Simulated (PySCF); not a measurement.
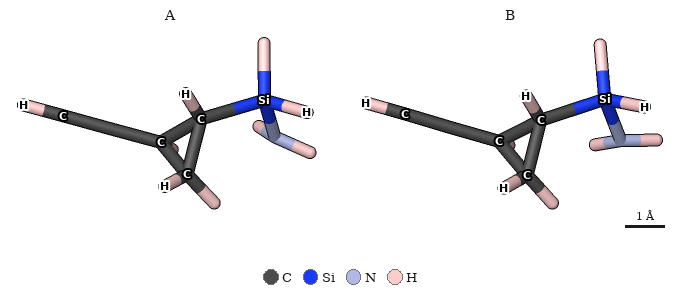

Two geometries of C$_{5}$H$_{9}$NSi, drawn at one scale. One is the start of a relaxation, the other its converged end. The picture is a stick view, seen at a tilt.

Level of theory: PySCF 2.14.0, density-fitted response routines, PBE0-D3(BJ)/def2-SVP geometry optimisation, gas phase. 

> Which one is relaxed?

Structure A is the relaxed one. The start comes from GFN2-xTB. Its atoms were then displaced at random by about 0.01 Å. An H atom moves most after the best rigid fit: 0.56 Å. By element the largest moves are H 0.56 Å, N 0.23 Å, C 0.13 Å, Si 0.03 Å. Near-neighbour distances that change, for instance: C–C 1.170 → 1.212 Å, C–H 1.051 → 1.094 Å, H–Si 1.466 → 1.499 Å, C–H 1.121 → 1.093 Å. Bond angles that change, for instance: C–C–H 119.3° → 116.1°, C–C–Si 121.9° → 118.8°, Si–C–H 113.7° → 116.7°. Among other motions, torsion angles change about N–Si by about 30°. After 11 geometry steps the energy has fallen by 6.49 kcal/mol.

Cost: the PBE0-D3(BJ)/def2-SVP geometry optimisation behind this (16 atoms in its input) took 91 s of wall time on one thread of AMD EPYC 7B13, with a peak memory of 0.59 GiB. The host was shared, so the time is rough.
